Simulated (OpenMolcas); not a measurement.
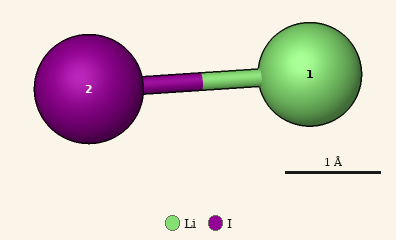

*The structure (ball-and-stick view, seen at a tilt; atoms are numbered from 1 in the order of the input). Sticks mark near contacts.*

Bond lengths as drawn: I–Li 2.39 Å.

**Single-point calculation, with input and output: LiI**

System: LiI (Lithium Iodide), SMILES [Li][I].
Method: HF/ANO-RCC-MB, RHF, DKH2 (OpenMolcas 26.06).

## The program's output
```
--- Start Module: gateway ---

                                              &GATEWAY

                       available to each process: 1.9 GB of memory, 1 thread

++    Symmetry information:
      ---------------------

                    Character Table for C1

                             E
                    a        1  x, y, xy, Rz, z, xz, Ry, yz, Rx, I
--

++    Basis set information:
      ----------------------

      Basis set label: LI.ANO-RCC...2S1P.

      Electronic valence basis set:
      ------------------
      Associated Effective Charge   3.000000 au
      Associated Actual Charge      3.000000 au
      Nuclear Model: Point charge

      Shell  nPrim  nBasis  Cartesian Spherical Contaminant
         s      14       2        X
         p       9       1        X

      Basis set label: I.ANO-RCC...5S4P2D.

      Electronic valence basis set:
      ------------------
      Associated Effective Charge  53.000000 au
      Associated Actual Charge     53.000000 au
      Nuclear Model: Point charge

      Shell  nPrim  nBasis  Cartesian Spherical Contaminant
         s      22       5        X
         p      19       4        X
         d      13       2                 X
--

++    Molecular structure info:
      -------------------------

                    ************************************************
                    **** Cartesian Coordinates / bohr, angstrom ****
                    ************************************************

     Center  Label                x              y              z                     x              y              z
        1      LI1              0.000000       0.000000       0.000000              0.000000       0.000000       0.000000
        2      I2               0.000000       0.000000       4.520081              0.000000       0.000000       2.391924
--

            Nuclear Potential Energy             35.17635865 au

--- Stop Module: gateway /rc=_RC_ALL_IS_WELL_ ---

--- Start Module: seward ---

                                              &SEWARD

                       available to each process: 1.9 GB of memory, 1 thread

               SEWARD will generate:
                  Multipole Moment integrals up to order  2
                  Kinetic Energy integrals
                  Nuclear Attraction integrals (point charge)
                  One-Electron Hamiltonian integrals
                  Velocity integrals
                  Relativistic Douglas-Kroll-Hess integrals:
                    - Parametrization         : EXP
                    - DKH order of Hamiltonian: 2
                    - DKH order of Properties : 0
                         - multipole moment operators
                         - electric potential operators
                         - contact operators
                  Orbital angular momentum around (  0.0000   0.0000   4.2833 )
                  Velocity quadrupole around (  0.0000   0.0000   4.2833 )
                  Atomic mean-field integrals
                  Two-Electron Repulsion integrals

                   Integrals are discarded if absolute value <: 1.00E-14
                   Integral cutoff threshold is set to       <: 1.00E-16

            Nuclear Potential Energy             35.17635865 au

      Basis set specifications :
      Symmetry species         a
      Basis functions           32

--- Stop Module: seward /rc=_RC_ALL_IS_WELL_ ---
--- Module seward spent 2 seconds ---

--- Start Module: scf ---

                                                &SCF

                       available to each process: 1.9 GB of memory, 1 thread

++    Input section:
      --------------

      Header of the integral files:

      Cartesian coordinates in angstrom:
      -----------------------------------------------------
      No.  Label        X            Y            Z
      -----------------------------------------------------
       1   LI1        0.00000000   0.00000000   0.00000000
       2   I2         0.00000000   0.00000000   2.39192400
      -----------------------------------------------------
      Nuclear repulsion energy =   35.17635865
--

++    Orbital specifications:
      -----------------------

      Symmetry species               1
                                     a
      Frozen orbitals                0
      Occupied orbitals             28
      Secondary orbitals             4
      Deleted orbitals               0
      Total number of orbitals      32
      Number of basis functions     32
--

      Molecular charge                           0.000

++    Optimization specifications:
      ----------------------------

      SCF Algorithm: Conventional
      Minimized density differences are used
      Number of density matrices in core                 5
      Maximum number of NDDO SCF iterations            400
      Maximum number of HF SCF iterations              400
      Threshold for SCF energy change             1.00E-09
      Threshold for density matrix                1.00E-04
      Threshold for Fock matrix                   1.50E-04
      Threshold for linear dependence             1.00E-09
      Threshold at which DIIS is turned on        1.50E-01
      Maximum depth in the DIIS procedure                5
      Maximum depth in the BFGS Hessian update          30
      Threshold at which QNR/C2DIIS is turned on  7.50E-02
      Threshold for Norm(delta) (QNR/C2DIIS)      1.00E-03
      All orbitals punched on: SCFORB
--

      Input vectors read from INPORB
      Orbital file label: *Guess orbitals

++ Convergence information
                                   SCF        iterations: Energy and convergence statistics

Iter     Tot. SCF        One-elec.       Two-elec.     Energy      Max Dij or  Max Fij      DNorm      TNorm      AccCon     Time
         Energy          Energy          Energy        Change      Delta Norm                                                in Sec.

 The total and one-electron energies are shifted by a value of      7000. a.u.

   1  -118.347077134 -2839.469555254  2685.946119475   0.00E+00    1.66E-01*   3.88E-02*    1.06E+01   5.94E+02   None         0.
   2  -118.372872614 -2837.363782925  2683.814551666  -2.58E-02*   6.36E-02*   1.02E-02*    6.65E-01   5.94E+02   EDIIS        0.
   3  -118.375043574 -2837.057378463  2683.505976243  -2.17E-03*   1.64E-02*   8.72E-03*    1.06E-01   5.94E+02   c2DIIS       0.
   4  -118.375531905 -2837.021606486  2683.469715935  -4.88E-04*   3.66E-03*   1.03E-03*    1.78E-02   5.94E+02   QNRc2DIIS    0.
   5  -118.375546410 -2837.046142285  2683.494237230  -1.45E-05*   3.26E-03*   4.50E-04*    1.97E-03   5.94E+02   QNRc2DIIS    0.
   6  -118.375550574 -2837.048079741  2683.496170522  -4.16E-06*   1.09E-04    3.82E-05     7.16E-04   5.94E+02   QNRc2DIIS    0.
   7  -118.375550585 -2837.047013204  2683.495103973  -1.16E-08*   1.42E-05    7.81E-06     2.56E-04   5.94E+02   QNRc2DIIS    0.
   8  -118.375550585 -2837.047028095  2683.495118865  -2.29E-10    1.85E-06    4.61E-07     5.93E-06   5.94E+02   QNRc2DIIS    0.

       Convergence after   8 Iterations
--

 *****************************************************************************************************************************
 *                                             SCF/KS-DFT Program, Final results                                             *
 *                                                       Final Results                                                       *
 *****************************************************************************************************************************

::    Total SCF energy                              -7118.3755505854
      One-electron energy                           -9837.0470280953
      Two-electron energy                            2683.4951188645
      Nuclear repulsion energy                         35.1763586454
      Kinetic energy (interpolated)                  8365.1919245800
      Virial theorem                                    0.8509518508
      Total spin, S(S+1)                                0.0000000000
      Total spin, S                                     0.0000000000
      Max non-diagonal density matrix element           0.0000027922
      Max non-diagonal Fock matrix element              0.0000002550

      All orbitals with orbital energies smaller than  E(LUMO)+0.5 are printed

++    Molecular orbitals:
      -------------------

      Title: SCF orbitals

      Molecular orbitals for symmetry species 1: a

          Some orbital energies have been scaled by powers of 10, the power is written right after the orbital index

          Orbital            1 (1)     2         3         4         5         6         7         8         9        10
          Energy         -122.3966 -192.6873 -172.8724 -172.8723 -172.8723  -40.3526  -33.7488  -33.7480  -33.7480  -23.7900
          Occ. No.          2.0000    2.0000    2.0000    2.0000    2.0000    2.0000    2.0000    2.0000    2.0000    2.0000

          Orbital           11        12        13        14        15        16        17        18        19        20
          Energy          -23.7898  -23.7898  -23.7892  -23.7892   -7.6255   -5.4599   -5.4558   -5.4558   -2.5454   -2.1812
          Occ. No.          2.0000    2.0000    2.0000    2.0000    2.0000    2.0000    2.0000    2.0000    2.0000    2.0000

          Orbital           21        22        23        24        25        26        27        28        29        30
          Energy           -2.1793   -2.1793   -2.1752   -2.1752   -0.8084   -0.3422   -0.3148   -0.3148   -0.0127    0.0617
          Occ. No.          2.0000    2.0000    2.0000    2.0000    2.0000    2.0000    2.0000    2.0000    0.0000    0.0000

          Orbital           31        32
          Energy            0.0617    0.1702
          Occ. No.          0.0000    0.0000

--

++    Molecular charges:
      ------------------

      Mulliken charges per centre and basis function type
      ---------------------------------------------------

                LI1     I2
      1s       2.0006  2.0000
      2s       0.1442  2.0000
      2px      0.1058  2.0000
      2pz      0.0859  2.0000
      2py      0.1058  2.0000
      3s       0.0000  2.0000
      3px      0.0000  2.0000
      3pz      0.0000  2.0000
      3py      0.0000  2.0000
      4s       0.0000  2.0001
      3d2+     0.0000  2.0000
      3d1+     0.0000  2.0000
      3d0      0.0000  2.0000
      3d1-     0.0000  2.0000
      3d2-     0.0000  2.0000
      4px      0.0000  2.0000
      4pz      0.0000  2.0001
      4py      0.0000  2.0000
      5s       0.0000  1.9475
      4d2+     0.0000  2.0000
      4d1+     0.0000  2.0000
      4d0      0.0000  2.0000
      4d1-     0.0000  2.0000
      4d2-     0.0000  2.0000
      5px      0.0000  1.8942
      5pz      0.0000  1.8217
      5py      0.0000  1.8942
      Total    2.4423 53.5577

      N-E      0.5577 -0.5577

      Total electronic charge=   56.000000

      Total            charge=   -0.000000
--

++    Static properties:
      ------------------

      LoProp Charges per center

                   LI1      I2
      Nuclear      3.0000  53.0000
      Electronic  -2.2895 -53.7105

      Total        0.7105  -0.7105
--

++    Natural Bond Order analysis
      ---------------------------
      Based on LoProp computed density
      -------------------------------------------------------------------------------------
      Atom A       Atom B       Bond Order
      -------------------------------------------------------------------------------------
      NBO located      0.992 non-bonded electrons on atom LI1
      NBO located      0.984 non-bonded electrons on atom I2
      NBO located      0.984 non-bonded electrons on atom I2
      NBO located      0.999 non-bonded electrons on atom I2
      NBO located      1.000 non-bonded electrons on atom I2
      NBO located      1.000 non-bonded electrons on atom I2
      NBO located      1.000 non-bonded electrons on atom I2
      NBO located      1.000 non-bonded electrons on atom I2
      NBO located      1.000 non-bonded electrons on atom I2
      NBO located      1.000 non-bonded electrons on atom I2
      NBO located      1.000 non-bonded electrons on atom I2
      NBO located      1.000 non-bonded electrons on atom I2
      NBO located      1.000 non-bonded electrons on atom I2
      NBO located      1.000 non-bonded electrons on atom I2
      NBO located      1.000 non-bonded electrons on atom I2
      NBO located      1.000 non-bonded electrons on atom I2
      NBO located      1.000 non-bonded electrons on atom I2
      NBO located      1.000 non-bonded electrons on atom I2
      NBO located      1.000 non-bonded electrons on atom I2
      NBO located      1.000 non-bonded electrons on atom I2
      NBO located      1.000 non-bonded electrons on atom I2
      NBO located      1.000 non-bonded electrons on atom I2
      NBO located      1.000 non-bonded electrons on atom I2
      NBO located      1.000 non-bonded electrons on atom I2
      NBO located      1.000 non-bonded electrons on atom I2
      NBO located      1.000 non-bonded electrons on atom I2
      The remaining    2.323 electrons are to be considered as diffuse
--

++    Molecular properties:
      ---------------------

      Charge (e):
                      =   -0.0000
      Dipole Moment (debye):
      Origin of the operator (angstrom)=    0.0000    0.0000    2.2666
                   X= -2.0089E-11               Y= -4.1493E-11               Z= -8.1731E+00           Total=  8.1731E+00
      Quadrupole Moment (debye*angstrom):
      Origin of the operator (angstrom)=    0.0000    0.0000    2.2666
                  XX= -3.4321E+01              XY= -8.7654E-10              XZ=  1.6008E-11              YY= -3.4321E+01
                  YZ=  4.0904E-11              ZZ= -1.1440E+01
      In traceless form (debye*angstrom)
                  XX= -1.1440E+01              XY= -1.3148E-09              XZ=  2.4012E-11              YY= -1.1440E+01
                  YZ=  6.1356E-11              ZZ=  2.2881E+01
--

--- Stop Module: scf /rc=_RC_ALL_IS_WELL_ ---
--- Module scf spent 1 second ---

.##################.
.# Happy landing! #.
.##################.

    Timing: Wall=3.94 User=2.33 System=0.44
```

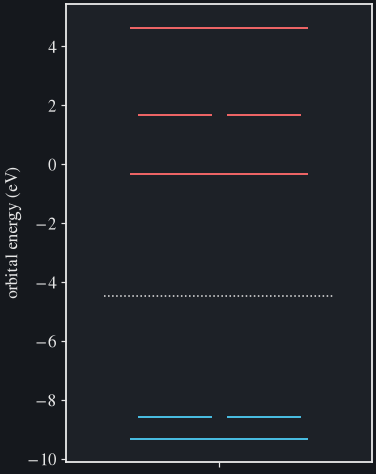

*Orbital energies near the frontier; the dotted line parts filled from empty levels, and levels within 0.02 eV of each other stand side by side.*

Highest filled −8.57 eV, lowest empty −0.34 eV, 8.23 eV apart.

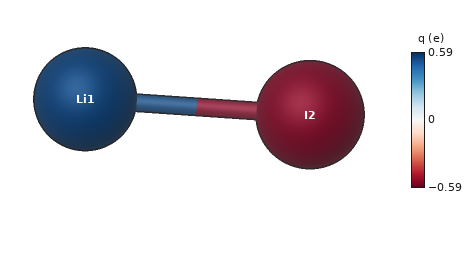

*Mulliken charges, as the colour of each atom (ball-and-stick view, seen at an oblique angle; atoms are numbered from 1 in the order of the input).*

By element: Li +0.56 and I −0.56 e.

This output came from the following input.

## Input
```
* ILi Hartree-Fock
>>> EXPORT MOLCAS_PRINT=2

&GATEWAY
 Coord
 2
 angstrom
 Li       0.000000       0.000000       0.000000
 I        0.000000       0.000000       2.391924
 Basis=ANO-RCC-MB
 Group=NoSym

&SEWARD

&SCF
 PrOrbitals=1 1
```

Launch command:
```bash
export MOLCAS_MEM=1860
pymolcas step1.input > step1.log
```

## Summary

- outcome: converged
- total energy: −7118.375551 hartree
- basis functions: 32
- HOMO: −8.57 eV
- LUMO: −0.34 eV
- dipole moment: 8.17 debye
- hardware: 1 thread of Arm Neoverse V2, 24 GiB of memory available, shared host
- wall time: 4.2 s
- peak memory: 0.38 GiB
